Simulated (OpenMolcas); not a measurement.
**Single-point calculation, with input and output: C2H5Br (part 1 of 3)**

The run: single-point calculation of C2H5Br, SMILES CCBr. Method and program: CASSCF/ANO-RCC-VDZP, DKH2 (OpenMolcas 26.06).

The geometry comes from this level: PBE0-D4/def2-TZVP.

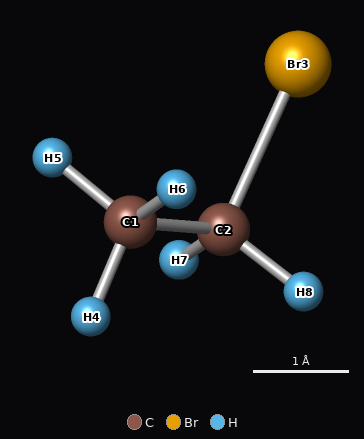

Figure 1. The input geometry (ball-and-stick view, seen at a tilt; atoms are numbered from 1 in the order of the input).

**Input**
```
* C2H5Br CASSCF
&GATEWAY
Coord
8
angstrom
C       -0.429100       0.590100      -0.328800
C        0.243000      -0.639200       0.222500
Br       1.994500      -0.223400       0.972400
H       -1.406200       0.316400      -0.739300
H        0.162900       1.040400      -1.126700
H       -0.582800       1.339300       0.449000
H        0.428800      -1.390300      -0.542500
H       -0.318900      -1.090600       1.037600
Basis = ANO-RCC-MB
Group = NoSym
&SEWARD
&RASSCF
FileOrb = $CurrDir/step1.ScfOrb
Spin = 1
Nactel = 2 0 0
Inactive = 25
Ras2 = 2
OrbListing = Nothing
>>> COPY $Project.RunFile RUNFIL1
>>> COPY $Project.RasOrb INPORB
&GATEWAY
Coord
8
angstrom
C       -0.429100       0.590100      -0.328800
C        0.243000      -0.639200       0.222500
Br       1.994500      -0.223400       0.972400
H       -1.406200       0.316400      -0.739300
H        0.162900       1.040400      -1.126700
H       -0.582800       1.339300       0.449000
H        0.428800      -1.390300      -0.542500
H       -0.318900      -1.090600       1.037600
Basis = ANO-RCC-VDZP
Group = NoSym
RICD
&SEWARD
>>> COPY $Project.RunFile RUNFIL2
&EXPBAS
&RASSCF
FileOrb = $Project.ExpOrb
Spin = 1
Nactel = 2 0 0
Inactive = 25
Ras2 = 2
OrbListing = Nothing
OrbAppear = Compact
```

Run on 1 thread of Arm Neoverse V1, 24 GiB of memory available, shared host.

Launched with:
```bash
export MOLCAS_MEM=1860
pymolcas step2.inp > step2.log
```

**The program's output**
```
--- Start Module: gateway ---

                                              &GATEWAY

                       available to each process: 1.9 GB of memory, 1 thread

++    Symmetry information:
      ---------------------

                    Character Table for C1

                             E
                    a        1  x, y, xy, Rz, z, xz, Ry, yz, Rx, I
--

++    Basis set information:
      ----------------------

      Basis set label: C.ANO-RCC...2S1P.

      Electronic valence basis set:
      ------------------
      Associated Effective Charge   6.000000 au
      Associated Actual Charge      6.000000 au
      Nuclear Model: Point charge

      Shell  nPrim  nBasis  Cartesian Spherical Contaminant
         s      14       2        X
         p       9       1        X

      Basis set label: BR.ANO-RCC...4S3P1D.

      Electronic valence basis set:
      ------------------
      Associated Effective Charge  35.000000 au
      Associated Actual Charge     35.000000 au
      Nuclear Model: Point charge

      Shell  nPrim  nBasis  Cartesian Spherical Contaminant
         s      20       4        X
         p      17       3        X
         d      11       1                 X

      Basis set label: H.ANO-RCC...1S.

      Electronic valence basis set:
      ------------------
      Associated Effective Charge   1.000000 au
      Associated Actual Charge      1.000000 au
      Nuclear Model: Point charge

      Shell  nPrim  nBasis  Cartesian Spherical Contaminant
         s       8       1        X
--

++    Molecular structure info:
      -------------------------

                    ************************************************
                    **** Cartesian Coordinates / bohr, angstrom ****
                    ************************************************

     Center  Label                x              y              z                     x              y              z
        1      C1              -0.810881       1.115127      -0.621342             -0.429100       0.590100      -0.328800
        2      C2               0.459203      -1.207913       0.420464              0.243000      -0.639200       0.222500
        3      BR3              3.769059      -0.422165       1.837570              1.994500      -0.223400       0.972400
        4      H4              -2.657333       0.597909      -1.397075             -1.406200       0.316400      -0.739300
        5      H5               0.307836       1.966071      -2.129154              0.162900       1.040400      -1.126700
        6      H6              -1.101332       2.530910       0.848487             -0.582800       1.339300       0.449000
        7      H7               0.810315      -2.627286      -1.025176              0.428800      -1.390300      -0.542500
        8      H8              -0.602634      -2.060935       1.960780             -0.318900      -1.090600       1.037600

                    ***************************************
                    *    InterNuclear Distances / bohr    *
                    ***************************************

               1 C1            2 C2            3 BR3           4 H4            5 H5            6 H6
    1 C1       0.000000
    2 C2       2.845170        0.000000
    3 BR3      5.420827        3.685204        0.000000
    4 H4       2.068492        4.034506        7.266497        0.000000
    5 H5       2.061343        4.074020        5.780885        3.346646        0.000000
    6 H6       2.061359        4.073975        5.780973        3.346666        3.342327        0.000000
    7 H7       4.098417        2.056156        4.670336        4.750239        4.750809        5.811368
    8 H8       4.098548        2.056142        4.670379        4.750414        5.811480        4.750888

               7 H7            8 H8
    7 H7       0.000000
    8 H8       3.351583        0.000000

                    *******************************************
                    *    InterNuclear Distances / angstrom    *
                    *******************************************

               1 C1            2 C2            3 BR3           4 H4            5 H5            6 H6
    1 C1       0.000000
    2 C2       1.505599        0.000000
    3 BR3      2.868578        1.950126        0.000000
    4 H4       1.094599        2.134969        3.845265        0.000000
    5 H5       1.090816        2.155879        3.059113        1.770969        0.000000
    6 H6       1.090824        2.155855        3.059159        1.770980        1.768683        0.000000
    7 H7       2.168789        1.088071        2.471436        2.513718        2.514020        3.075244
    8 H8       2.168858        1.088063        2.471458        2.513811        3.075303        2.514062

               7 H7            8 H8
    7 H7       0.000000
    8 H8       1.773582        0.000000

                    **************************************
                    *    Valence Bond Angles / degree    *
                    **************************************
                          Atom centers                 Phi
                      2 C2       1 C1       4 H4       109.37
                      2 C2       1 C1       5 H5       111.26
                      2 C2       1 C1       6 H6       111.26
                      4 H4       1 C1       5 H5       108.26
                      4 H4       1 C1       6 H6       108.26
                      5 H5       1 C1       6 H6       108.33
                      1 C1       2 C2       7 H7       112.48
                      1 C1       2 C2       8 H8       112.49
                      7 H7       2 C2       8 H8       109.18

           ***************************************************************
           *              Valence Dihedral Angles / degree               *
           ***************************************************************
                    Atom centers                       Phi1     Phi2     Theta
           4 H4       1 C1       2 C2       7 H7        109.37   112.48    61.89
           4 H4       1 C1       2 C2       8 H8        109.37   112.49   -61.89
           5 H5       1 C1       2 C2       7 H7        111.26   112.48   -57.66
           5 H5       1 C1       2 C2       8 H8        111.26   112.49   178.55
           6 H6       1 C1       2 C2       7 H7        111.26   112.48  -178.56
           6 H6       1 C1       2 C2       8 H8        111.26   112.49    57.66
--

            Nuclear Potential Energy            164.59083854 au

--- Stop Module: gateway /rc=_RC_ALL_IS_WELL_ ---

--- Start Module: seward ---

                                              &SEWARD

                       available to each process: 1.9 GB of memory, 1 thread

               SEWARD will generate:
                  Multipole Moment integrals up to order  2
                  Kinetic Energy integrals
                  Nuclear Attraction integrals (point charge)
                  One-Electron Hamiltonian integrals
                  Velocity integrals
                  Relativistic Douglas-Kroll-Hess integrals:
                    - Parametrization         : EXP
                    - DKH order of Hamiltonian: 2
                    - DKH order of Properties : 0
                         - multipole moment operators
                         - electric potential operators
                         - contact operators
                  Orbital angular momentum around (  2.6859  -0.3151   1.3047 )
                  Velocity quadrupole around (  2.6859  -0.3151   1.3047 )
                  Atomic mean-field integrals
                  Two-Electron Repulsion integrals

                   Integrals are discarded if absolute value <: 1.00E-14
                   Integral cutoff threshold is set to       <: 1.00E-16

            Nuclear Potential Energy            164.59083854 au

      Basis set specifications :
      Symmetry species         a
      Basis functions           33

--- Stop Module: seward /rc=_RC_ALL_IS_WELL_ ---
--- Module seward spent 2 seconds ---

--- Start Module: rasscf ---

                                              &RASSCF

                       available to each process: 1.9 GB of memory, 1 thread

      Header of the ONEINT file:
      --------------------------

      OrdInt status: non-squared

      Cartesian coordinates in angstrom:
      -----------------------------------------------------
      No.  Label        X            Y            Z
      -----------------------------------------------------
       1   C1        -0.42910000   0.59010000  -0.32880000
       2   C2         0.24300000  -0.63920000   0.22250000
       3   BR3        1.99450000  -0.22340000   0.97240000
       4   H4        -1.40620000   0.31640000  -0.73930000
       5   H5         0.16290000   1.04040000  -1.12670000
       6   H6        -0.58280000   1.33930000   0.44900000
       7   H7         0.42880000  -1.39030000  -0.54250000
       8   H8        -0.31890000  -1.09060000   1.03760000
      -----------------------------------------------------
      Nuclear repulsion energy =  164.59083854

++    Wave function specifications:
      -----------------------------

      Number of closed shell electrons          50
      Number of electrons in active shells       2
      Max number of holes in RAS1 space          0
      Max nr of electrons in RAS3 space          0
      Number of inactive orbitals               25
      Number of active orbitals                  2
      Number of secondary orbitals               6
      Spin quantum number                      0.0
      State symmetry                             1
--

++    Orbital specifications:
      -----------------------

      Symmetry species                           1
                                                 a
      Frozen orbitals                            0
      Inactive orbitals                         25
      Active orbitals                            2
      RAS1 orbitals                              0
      RAS2 orbitals                              2
      RAS3 orbitals                              0
      Secondary orbitals                         6
      Deleted orbitals                           0
      Number of basis functions                 33
--

++    CI expansion specifications:
      ----------------------------

      Number of CSFs                             3
      Number of spin combinations                3
      Number of determinants                     4
      Number of root(s) required                 1
      Root chosen for geometry opt.              1
      CI root used                               1

      highest root included in the CI            1
      max. size of the explicit Hamiltonian      3
--

++    Optimization specifications:
      ----------------------------

      RASSCF algorithm: Conventional
      Maximum number of macro iterations       200
      Maximum number of SX iterations          100
      Threshold for RASSCF energy            1.000E-08
      Threshold for max MO rotation          1.000E-01
      Threshold for max BLB element          1.000E-04
      Level shift parameter                  5.000E-01
      Make Quasi-Newton update
--

      The MO-coefficients are taken from the file:
      step1.ScfOrb
      Title: SCF orbitals

      Total molecular charge    0.00

      ************************************************************************************************************************
      *                                            Wave function control section                                             *
      ************************************************************************************************************************

                                         RASSCF iterations: Energy and convergence statistics
                                         ----------------------------------------------------
```

Cost: the OpenMolcas run behind this (8 atoms in its input) needed 12 s of wall time on one thread of Arm Neoverse V1. The machine was shared with other jobs, which can slow a run.
